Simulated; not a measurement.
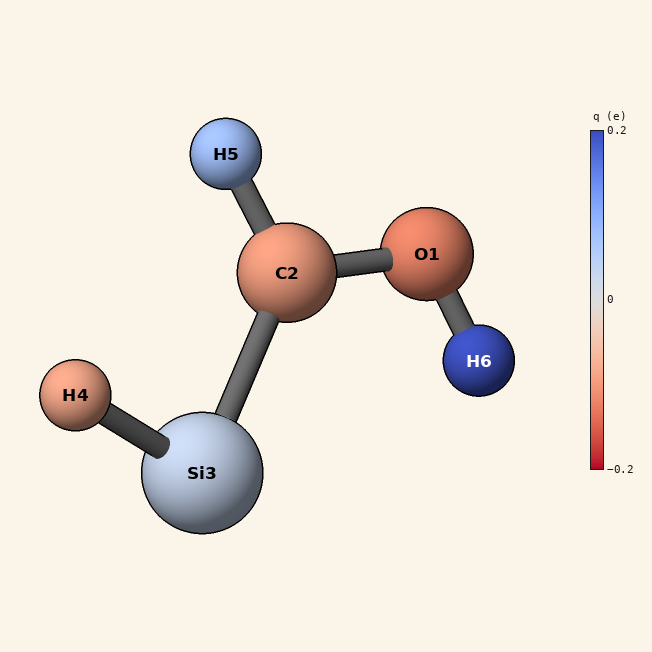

Atoms are coloured by their Mulliken charges. State: neutral, doublet. The computed structure is the end point of a PBE-D4/def2-SVP optimisation. No frequency run is at hand to confirm it as a minimum. Level of theory: UKS PBE-D4/def2-SVP.

Which atom carries the highest charge (most positive or least negative)?

Answer. H6 (0.19 e).

And the lowest?

Answer. O1 (−0.12 e).

Give the Mulliken charges atom by atom.

```
atom  value (e)
  O1      −0.12
  C2      −0.09
 Si3       0.03
  H4      −0.08
  H5       0.07
  H6       0.19
```

Mulliken values depend strongly on the basis set and can even reverse the polarity of a bond.

The run behind this (6 atoms in its input) took 7.5 s on 2 threads of AMD EPYC 9R45. The host was shared, so the time is rough. The program was a development build.
